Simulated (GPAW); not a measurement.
# Charge redistribution in ScBi

ScBi, cubic, space group Fm3̄m (No. 225); a = 6.025 Å. Plotted is the PBE density from GPAW (a 450 eV cutoff and 7 × 7 × 7 k-points) minus the superposed densities of free spherical atoms, in a plane that holds the shortest Bi–Sc distance. The geometry is the one relaxed with PBE. Red marks more electrons than in the free atoms, blue fewer; grey discs hide the 0.65 Å about each nucleus in or near the plane.

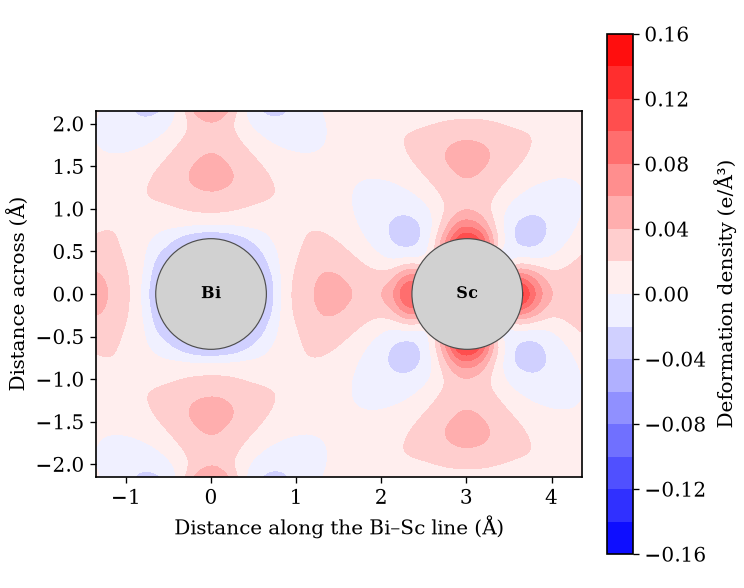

Bi and Sc are 3.01 Å apart. Halfway between them the deformation density is 0.046 e/Å³. Counted over the region closer to an atom than to any other, the charges are Bi −0.18 e and Sc +0.18 e (positive where electrons were lost). The structure is taken as given: this run doesn't tell whether it is the form that the compound takes at room conditions.

Values given without a source come from calculations.

The run (GPAW, SCF and density, PBE, ScBi, 2 atoms, k-mesh 7×7×7, cutoff 450 eV) took 13 s on 4 MPI ranks of Arm Neoverse N1, shared host.
